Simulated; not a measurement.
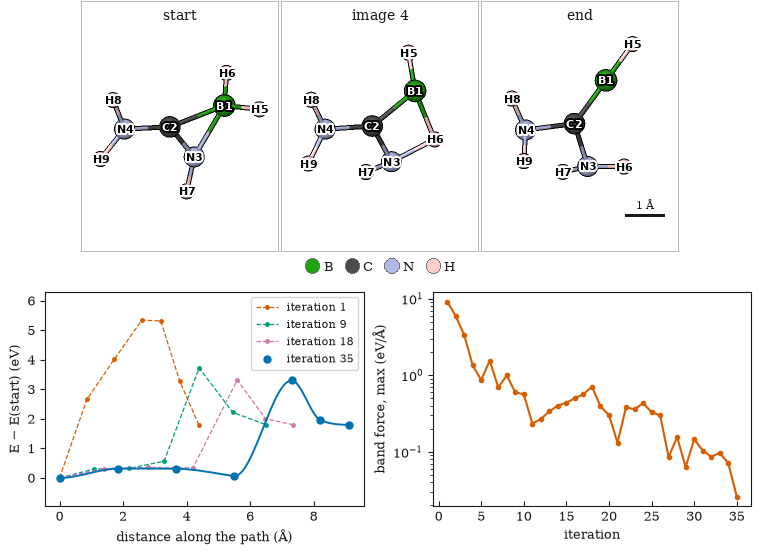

A nudged-elastic-band calculation for CH5BN2. Images are numbered from 0 (start) to 6 (end). The plot follows the band through its iterations. A ball-and-stick model, seen at a tilt.

These are results of an electronic-structure code, RKS BHLYP-D4/def2-SVP, not measurements. Run with 5 movable images; climbing image; force threshold 0.05 eV/Å; iteration limit 60; spring constant 20.0 eV/Å²; starting path through a guess of the saddle point.

Did the band converge, and can the barrier be trusted?

Answer. The run is converged, with reservations. The band converged in 35 iterations. The largest component of the band force went from 9.2 to 0.026 eV/Å. The climbing image converged on the top of the path. Its curvatures weren't checked. The first iteration put the highest image at 5.34 eV. Forward barrier 3.30 eV, backward barrier 1.50 eV, with image 4 at the top; the reaction energy is +1.80 eV. The profile has 2 maxima (images 1, 4) with a dip at image 3 (+0.06 eV), so the process runs in steps.

The BHLYP-D4/def2-SVP path search behind this (9 atoms in its input) took 7.3 min (wall time) on one thread of Arm Neoverse V1, with a peak memory of 0.15 GiB. The host was shared with other jobs. The program was a development build.
